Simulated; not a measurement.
A series of calculations on B$_{2}$SiH$_{3}$Br

## 1. Relaxation

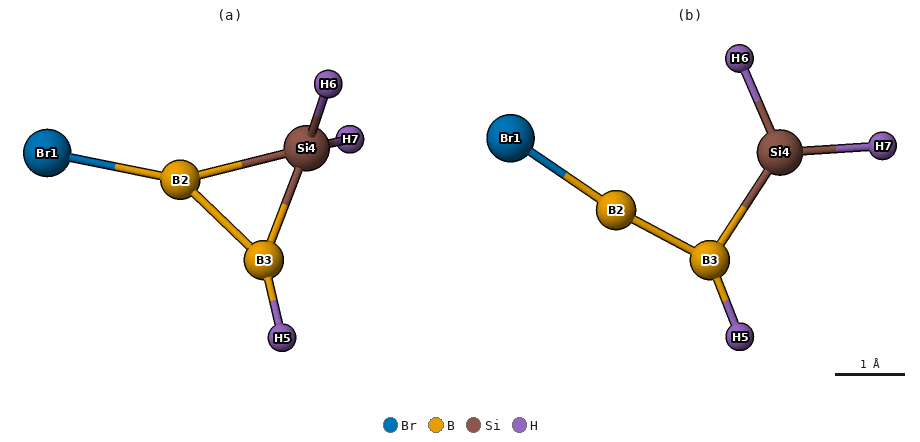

The structure of B₂SiH₃Br before (left) and after (right) a relaxation, at one scale.

The picture is a ball-and-stick view, seen at a tilt.

The run was meant to prepare an end point of a later path (hydrogen shift) calculation, from a guessed geometry; whether the relaxed structure still is that end point isn't judged here.

These are results of UKS B3LYP/def2-SVP, not measurements. (collinear spin; force threshold 0.02 eV/Å; at most 50 steps)

Describe what moved and what it gained.

Answer. H7 moves most after the best rigid fit: 1.57 Å. By element the largest moves are H 1.57 Å, Br 0.68 Å, B 0.63 Å, Si 0.21 Å. Some distances before and after: B2–Si4 1.891 → 2.532 Å, B2–B3 1.757 → 1.542 Å, Br1–B2 2.002 → 1.850 Å, B3–Si4 1.790 → 1.879 Å. Bonds break, among them: B2–Si4 (1.89 → 2.53 Å). Among the angles between lasting bonds that change: B2–B3–Si4 64.4° → 95.0°, Br1–B2–B3 147.9° → 173.8°, Si4–B3–H5 147.0° → 125.9°. Among other motions, torsion angles change about B3–Si4 by about 90°. The energy falls by 182.1 kJ/mol in 15 accepted moves (16 points after the start). Largest force component: 3.3 eV/Å at the start, 0.0098 eV/Å at the end. The line search rejected the trial step at point 11 of the run, counted from 0. The run took 55 s on 2 threads of Intel(R) Xeon(R) Platinum 8488C (Sapphire Rapids), with other jobs on the host, peak memory 0.33 GiB.

## 2. Relaxation

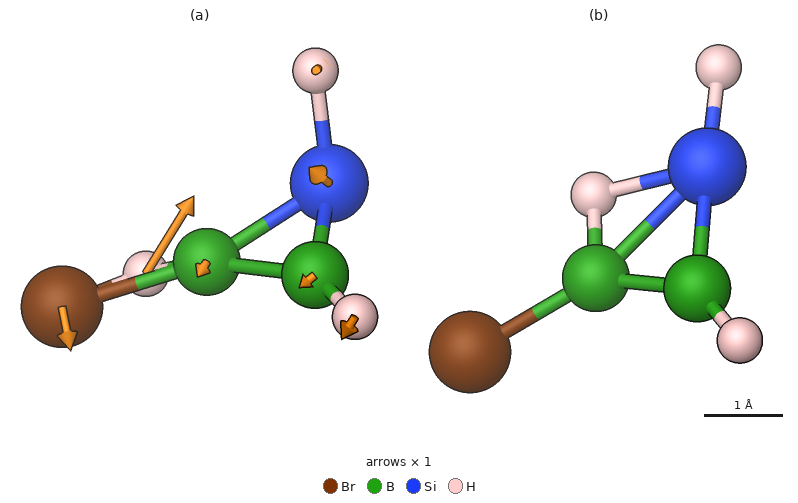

The structure of B₂SiH₃Br before (left) and after (right) a relaxation, at one scale. The orange arrows give the displacements, at their true length.

The picture is a ball-and-stick view, seen at a tilt.

The run was meant to prepare an end point of a later path (hydrogen shift) calculation, from a guessed geometry; whether the relaxed structure still is that end point isn't judged here.

Method: UKS B3LYP/def2-SVP. (collinear spin; force threshold 0.02 eV/Å; at most 50 steps)

> What changed between the two?

The energy falls by 612.9 kJ/mol in 13 accepted moves (14 points after the start). Largest force component: 12 eV/Å at the start, 0.013 eV/Å at the end. The line search rejected the trial step at point 10 of the run, counted from 0. An H atom moves most after the best rigid fit: 1.21 Å. Largest moves by element: H 1.21 Å, Br 0.61 Å, Si 0.51 Å, B 0.28 Å. Some distances before and after: Br–H 1.226 → 2.591 Å, H–Si 2.693 → 1.671 Å, B–B 1.757 → 1.622 Å, B–H 1.170 → 1.305 Å. Bonds break, among them: Br–H (1.23 → 2.59 Å). Bond angles that change, for instance: Br–B–H 34.2° → 105.0°, Si–B–H 121.4° → 55.3°, B–Si–H 116.9° → 178.1°. The run took 46 s on 2 threads of Intel(R) Xeon(R) Platinum 8488C (Sapphire Rapids), on a shared host, peak memory 0.3 GiB.

## 3. Path

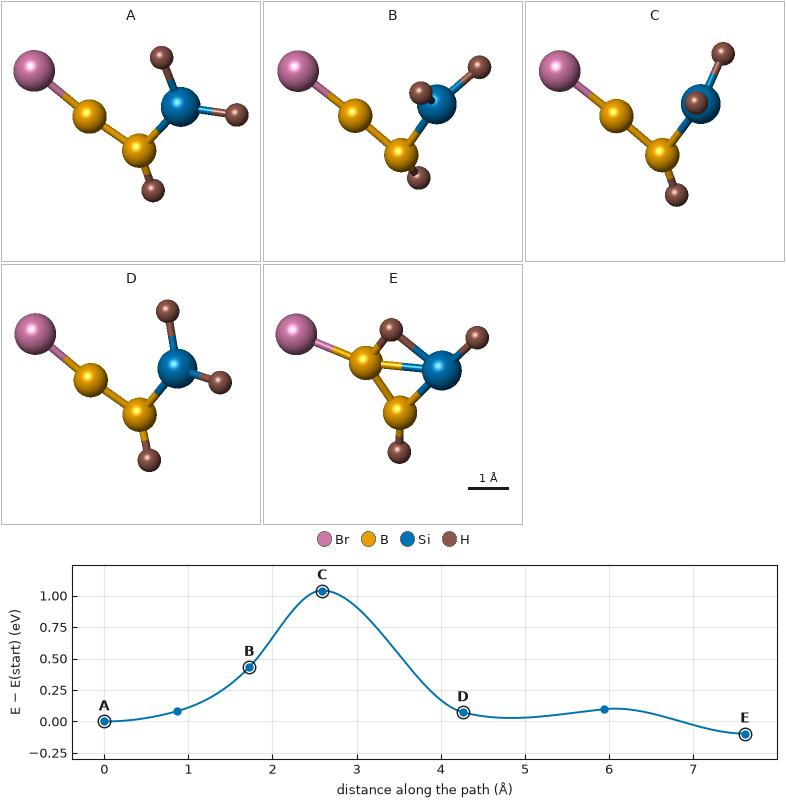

A search for the minimum-energy path of B₂SiH₃Br by the nudged elastic band. Images are numbered from 0 (start) to 6 (end). Frames A to E are images 0, 2, 3, 4, 6. The picture is a ball-and-stick view, seen at a tilt.

Level of theory: UKS B3LYP/def2-SVP.

The input:
```yaml
crystal:
  periodic: [false, false, false]
  atoms:
    - { symbol: Br, position_ang: [-1.720245, -2.182457, 1.107548] }
    - { symbol: B, position_ang: [-0.193091, -1.328897, 0.504608] }
    - { symbol: B, position_ang: [0.981857, -0.483913, -0.026706] }
    - { symbol: Si, position_ang: [-0.058516, 1.042892, -0.371667] }
    - { symbol: H, position_ang: [2.160277, -0.588236, -0.215184] }
    - { symbol: H, position_ang: [-1.524533, 1.125237, -0.118602] }
    - { symbol: H, position_ang: [0.415451, 2.347273, -0.925697] }
magnetization:
  spin_polarized: true
basis:
  gaussian: { orbitals: def2-SVP }
hamiltonian:
  xc: b3lyp
neb:
  order_check: false
  images: 5
  f_tol: 0.05
  max_iterations: 60
  final_atoms:
    - { symbol: Br, position_ang: [-1.39865191, -2.1111208, 1.02103482] }
    - { symbol: B, position_ang: [-0.34056988, -0.67219892, 0.298677] }
    - { symbol: B, position_ang: [1.19137054, -0.34126046, -0.11724837] }
    - { symbol: Si, position_ang: [0.14778165, 1.14465125, -0.44844654] }
    - { symbol: H, position_ang: [2.30209569, -0.76743039, -0.1793134] }
    - { symbol: H, position_ang: [-0.65668707, 2.37349929, -0.73149524] }
    - { symbol: H, position_ang: [-1.18413902, 0.30575903, 0.11109171] }
  initial_path:
    images:
      - { positions_ang: [[-1.720245, -2.182457, 1.107548], [-0.193091, -1.328897, 0.504608], [0.981857, -0.483913, -0.026706], [-0.058516, 1.042892, -0.371667], [2.160277, -0.588236, -0.215184], [-1.524533, 1.125237, -0.118602], [0.415451, 2.347273, -0.925697]] }
      - { positions_ang: [[-1.72163165, -2.18554676, 0.89383535], [-0.28202505, -1.11341846, 0.37049261], [1.05547274, -0.36170073, -0.00671503], [-0.05317326, 1.05850573, -0.38445775], [2.23566886, -0.51109597, -0.08667355], [-1.15488699, 1.44848377, 0.13327112], [-0.01822466, 1.59667143, -0.96545275]] }
      - { positions_ang: [[-1.7230183, -2.18863653, 0.68012269], [-0.3709591, -0.89793992, 0.23637723], [1.12908849, -0.23948847, 0.01327595], [-0.04783052, 1.07411946, -0.3972485], [2.31106072, -0.43395594, 0.0418369], [-0.78524097, 1.77173055, 0.38514423], [-0.45190032, 0.84606986, -1.0052085]] }
      - { positions_ang: [[-1.72440496, -2.19172629, 0.46641004], [-0.45989315, -0.68246138, 0.10226184], [1.20270423, -0.1172762, 0.03326692], [-0.04248777, 1.08973318, -0.41003925], [2.38645258, -0.35681591, 0.17034734], [-0.41559496, 2.09497732, 0.63701735], [-0.88557598, 0.09546829, -1.04496424]] }
      - { positions_ang: [[-1.61582061, -2.1648578, 0.65128497], [-0.42011872, -0.67904056, 0.16773356], [1.19892633, -0.19193762, -0.01690484], [0.02093537, 1.1080392, -0.42284168], [2.35833362, -0.49368741, 0.05379376], [-0.49595899, 2.18781797, 0.18084649], [-0.98509699, 0.1655652, -0.65961226]] }
      - { positions_ang: [[-1.50723626, -2.1379893, 0.8361599], [-0.3803443, -0.67561974, 0.23320528], [1.19514844, -0.26659904, -0.06707661], [0.08435851, 1.12634523, -0.43564411], [2.33021465, -0.6305589, -0.06275982], [-0.57632303, 2.28065863, -0.27532438], [-1.08461801, 0.23566212, -0.27426027]] }
      - { positions_ang: [[-1.39865191, -2.1111208, 1.02103482], [-0.34056988, -0.67219892, 0.298677], [1.19137054, -0.34126046, -0.11724837], [0.14778165, 1.14465125, -0.44844654], [2.30209569, -0.76743039, -0.1793134], [-0.65668707, 2.37349929, -0.73149524], [-1.18413902, 0.30575903, 0.11109171]] }
```

Run as
```bash
dft run input.yaml --threads 2 --pin off --max-ram 3072MiB --backend cpu --events-out ev --progress --plain --runs-dir out
```

Read off the barrier and say what moves.

Answer. The path has more than one stage, and so few images may leave a stage unresolved. Forming: B–H (3.99 → 1.31 Å). The energy climbs by 1.04 eV to image 3 and then falls by 1.14 eV, so the end point sits at −0.10 eV. The band converged in 23 iterations. The largest component of the band force went from 67 to 0.035 eV/Å. The climbing image converged on the top of the path. Its vibrational analysis gives 2 imaginary modes over 30i cm⁻¹, so it isn't confirmed as a transition state.
